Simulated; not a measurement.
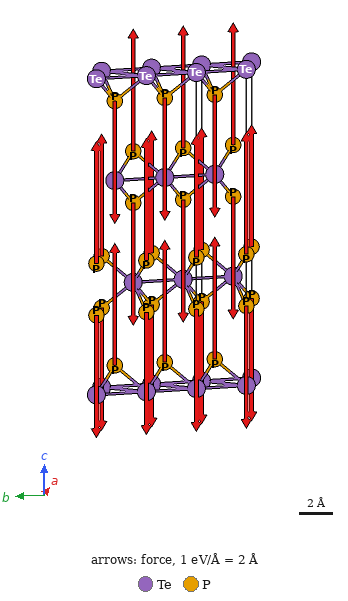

Starting geometry of a crystal of TeP₂ (built on the 3R molybdenite_160 type) (coarse preliminary run) with the computed forces as red arrows. The picture is a ball-and-stick view of the conventional cell (3 times the calculation's cell), repeated 1 × 3 × 1 with one cell outlined, seen from a free direction. Lengths and directions refer to the drawn axes.

Case: 3R molybdenite type (R3m, No. 160).

All numbers below come from DFT PBE, scalar-relativistic, plane waves, PAW. Set-up: plane-wave cutoff 420 eV; k-point mesh 6 × 6 × 6; occupations gaussian; smearing width 0.1 eV; no spin polarisation; cell and atoms relaxed; force threshold 0.04 eV/Å; at most 70 steps.

Question: What follows when this structure is relaxed?

Answer: It isn't relaxed: the largest force vector, on P atoms, is 3.79 eV/Å. The atoms end up moving mostly along the starting forces (cosine between the two patterns 0.96). The atom that moves furthest relative to the cell is a P atom (1.32 Å along +c). By element the largest moves are P 1.32 Å, Te 0.36 Å. The drawn cell changes as follows: a = b 3.348 → 3.372 Å (+0.7 %), c 19.442 → 20.503 Å (+5.5 %); the volume changes by +7.0 %. Near-neighbour distances that change, for instance: P–P 3.826 → 2.287 Å, P–Te 2.503 → 3.885 Å, P–Te 2.502 → 2.993 Å, Te–Te 3.348 → 3.372 Å. New bonds form: P–P (3.83 → 2.29 Å). Bonds break: P–Te (2.50 → 3.88 Å). Among the angles between lasting bonds that change: Te–P–Te 84.0° → 68.6°. The space group stays R3m (No. 160). The energy falls by 1189 meV per atom in 14 accepted moves (15 points after the start). Largest force component: 3.8 eV/Å at the start, 0.0036 eV/Å at the end. The pressure goes from 22.12 to 0.05 GPa. At 1 point the geometry stayed and the basis and grid were re-selected for the new cell (energy shift of 0.4 meV per atom at most each time). Cost: 110 s on 1 thread of Intel(R) Xeon(R) Platinum 8259CL CPU @ 2.50GHz (Skylake/Cascade Lake), with other jobs on the host, peak memory 0.43 GiB.
